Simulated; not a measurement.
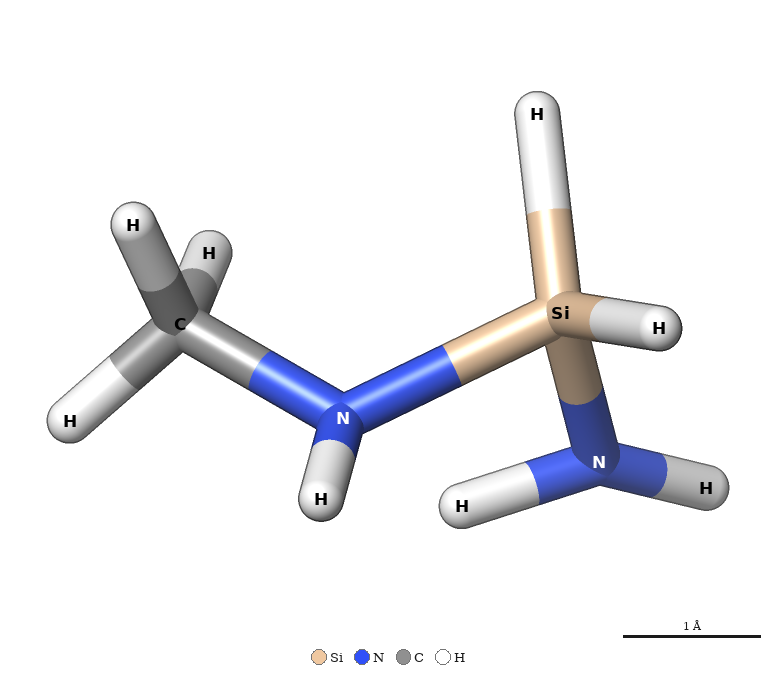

Starting geometry of the run.

The calculation was set up as follows.

```yaml
crystal:
  periodic: [false, false, false]
  atoms:
    - {symbol: Si, position_ang: [-0.782864, 0.820337, 0.602114]}
    - {symbol: N, position_ang: [0.576407, -0.284266, 0.305768]}
    - {symbol: C, position_ang: [0.389662, -1.521894, -0.427451]}
    - {symbol: N, position_ang: [-0.021399, 1.815323, -0.520551]}
    - {symbol: H, position_ang: [0.707686, 1.000696, -0.509592]}
    - {symbol: H, position_ang: [-0.844321, 1.202963, 2.048569]}
    - {symbol: H, position_ang: [-2.068558, 0.126949, 0.288508]}
    - {symbol: H, position_ang: [1.258421, -0.368178, 1.046818]}
    - {symbol: H, position_ang: [-0.065672, -2.298395, 0.189843]}
    - {symbol: H, position_ang: [-0.264543, -1.331615, -1.284226]}
    - {symbol: H, position_ang: [1.342230, -1.894419, -0.820338]}
    - {symbol: H, position_ang: [-0.226951, 2.732598, -0.919464]}
basis:
  gaussian: {orbitals: def2-TZVP}
hamiltonian: {xc: pbe0, dispersion: d4}
relax: {f_tol: 0.005, max_steps: 200}
```

What the program printed (its end):

```
mean field -12020.11015440 eV, -441.7309006511 hartree, gradient 2.2e-5 eV, S^2 0.000000; 1 other end points of the search recorded, 0 dependent functions left out
the calculation of the forces begins
reference -12020.11018745 eV, -441.7309018654 hartree; 21, 21 occupied and 157, 157 virtual orbitals, 1110 factors
Total energy: -12020.29285332 eV, -441.7376147122 hartree
Atom 0 at    -0.530888     0.778998     0.657588 Å, force    -0.000307     0.001757     0.001259 eV/Å
Atom 1 at     0.417473    -0.642468     0.650436 Å, force    -0.000579     0.000606     0.000144 eV/Å
Atom 2 at     0.452621    -1.612336    -0.421137 Å, force    -0.000575    -0.000405    -0.000765 eV/Å
Atom 3 at    -0.152573     1.725892    -0.717444 Å, force    -0.000370     0.000967    -0.002029 eV/Å
Atom 4 at     0.771429     2.090525    -0.878990 Å, force     0.000209    -0.000660     0.000623 eV/Å
Atom 5 at    -0.238656     1.378672     1.992163 Å, force     0.001078    -0.000389     0.001114 eV/Å
Atom 6 at    -2.007803     0.590431     0.535817 Å, force    -0.000406    -0.001284    -0.000608 eV/Å
Atom 7 at     0.752325    -0.987083     1.535114 Å, force     0.000010    -0.000917    -0.000439 eV/Å
Atom 8 at    -0.236106    -2.453018    -0.267140 Å, force     0.001379     0.001400    -0.000307 eV/Å
Atom 9 at     0.175444    -1.123242    -1.357422 Å, force     0.000462    -0.001326     0.001209 eV/Å
Atom 10 at     1.459310    -2.020425    -0.556562 Å, force    -0.000998     0.000322     0.000095 eV/Å
Atom 11 at    -0.862479     2.274152    -1.172423 Å, force     0.000096    -0.000070    -0.000295 eV/Å
Dipole moment:     0.144797     0.001310    -0.102094 e Å
```

Cost: the PBE0-D4/def2-TZVP run behind this (12 atoms in its input) needed 49 s of wall time on 4 threads (processor not recorded). The program was a development build.
